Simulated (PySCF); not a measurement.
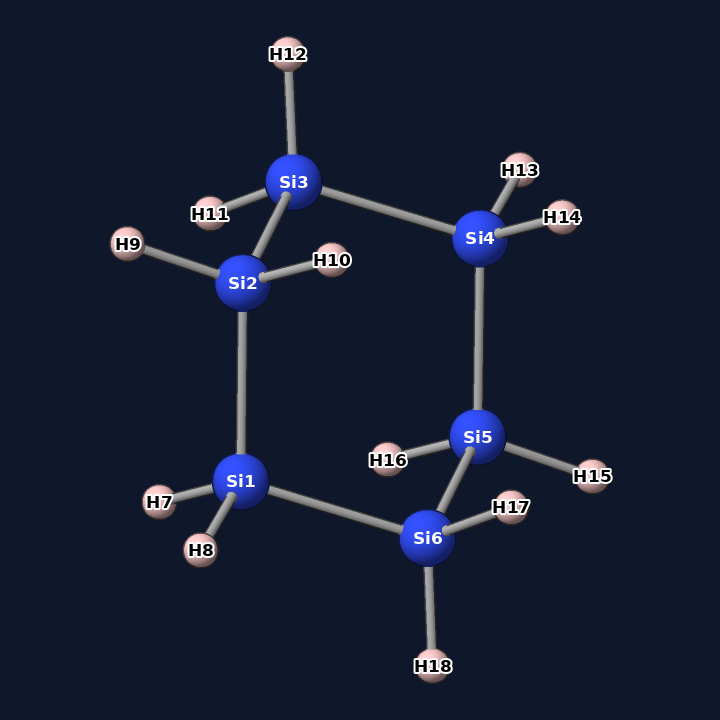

The questions are on Hirshfeld charges. The computed structure is the end point of a PBE0-D3(BJ)/def2-SVP optimisation. No frequency run is at hand to confirm it as a minimum. Properties computed with PBE0/pcSseg-1 in chloroform (IEF-PCM) (PySCF 2.14.0).

Give the Hirshfeld charges atom by atom.

```json
{"atom": "Si1", "value (e)": "0.14"}
{"atom": "Si2", "value (e)": "0.14"}
{"atom": "Si3", "value (e)": "0.14"}
{"atom": "Si4", "value (e)": "0.14"}
{"atom": "Si5", "value (e)": "0.14"}
{"atom": "Si6", "value (e)": "0.14"}
{"atom": "H7", "value (e)": "−0.07"}
{"atom": "H8", "value (e)": "−0.07"}
{"atom": "H9", "value (e)": "−0.07"}
{"atom": "H10", "value (e)": "−0.07"}
{"atom": "H11", "value (e)": "−0.07"}
{"atom": "H12", "value (e)": "−0.07"}
{"atom": "H13", "value (e)": "−0.07"}
{"atom": "H14", "value (e)": "−0.07"}
{"atom": "H15", "value (e)": "−0.07"}
{"atom": "H16", "value (e)": "−0.07"}
{"atom": "H17", "value (e)": "−0.07"}
{"atom": "H18", "value (e)": "−0.07"}
```

Run time: the PBE0/pcSseg-1 NMR shielding run behind this (18 atoms in its input) took 45 s of wall time on one thread of AMD EPYC 7R43, with a peak memory of 1.1 GiB. The host was shared, so the time is rough.
